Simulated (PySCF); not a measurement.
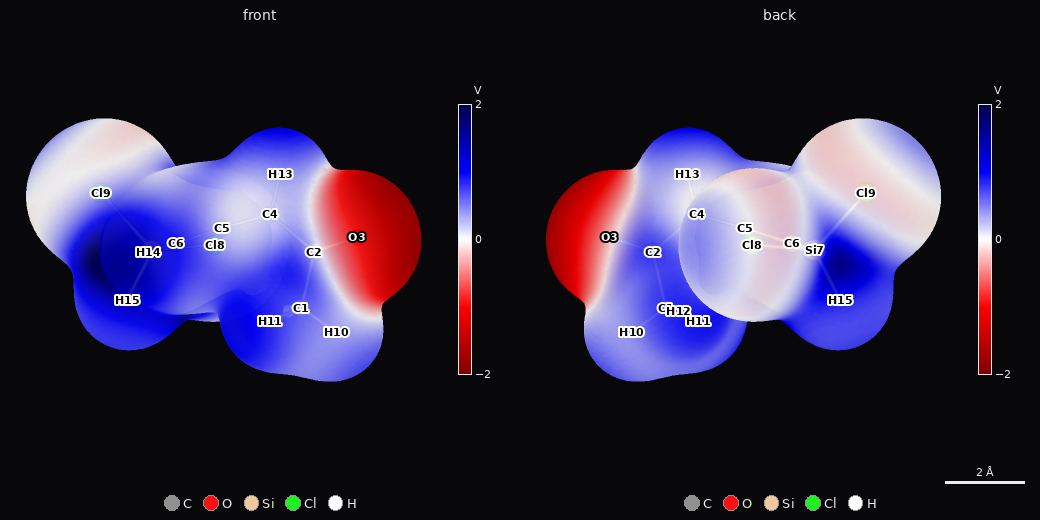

C5H6Cl2OSi. The molecular electrostatic potential painted on the density surface at 0.002 e/bohr³, seen from the front and from behind; the colour scale runs from red (negative) to blue (positive).

Geometry: GFN2-xTB.

All numbers below come from B3LYP/def2-SVPD, SCF density, gas phase (PySCF 2.14.0).

```xyz
15

C    -1.9471   -0.1696   -1.0958
C    -2.0424   -0.6167    0.3410
O    -2.9991   -1.2023    0.7892
C    -0.8660   -0.3087    1.1806
C     0.1531    0.3960    0.7779
C     1.1769    1.0411    0.3164
Si    2.6320    0.1978   -0.5493
Cl    2.1279   -1.7114   -0.9437
Cl    4.2465    0.2592    0.6562
H    -2.8703   -0.4078   -1.6171
H    -1.7612    0.9006   -1.1417
H    -1.1143   -0.6783   -1.5771
H    -0.9041   -0.7003    2.1879
H     1.2274    2.1146    0.4340
H     2.9363    0.8938   -1.7917
```

Question: Which sites attract a positive test charge, and which a negative one?

Answer: A positive charge is drawn to the negative regions and a negative charge to the positive ones. The most negative region (about −1.7 V) lies over O3, the most positive (about +1.9 V) over Si7. Cl9 shows a σ-hole: about +0.5 V at the tip opposite its bond, against about 0.0 V on its flanks. O3 is a likely acceptor of a hydrogen bond.

Question: What dipole moment does the calculation give?

Answer: Its dipole moment is 3.61 D.

Timing: the TDDFT B3LYP/def2-SVPD run behind this (15 atoms in its input) took 83 s of wall time on one thread of Arm Neoverse V1, with a peak memory of 1 GiB. The host was shared, so the time is rough.
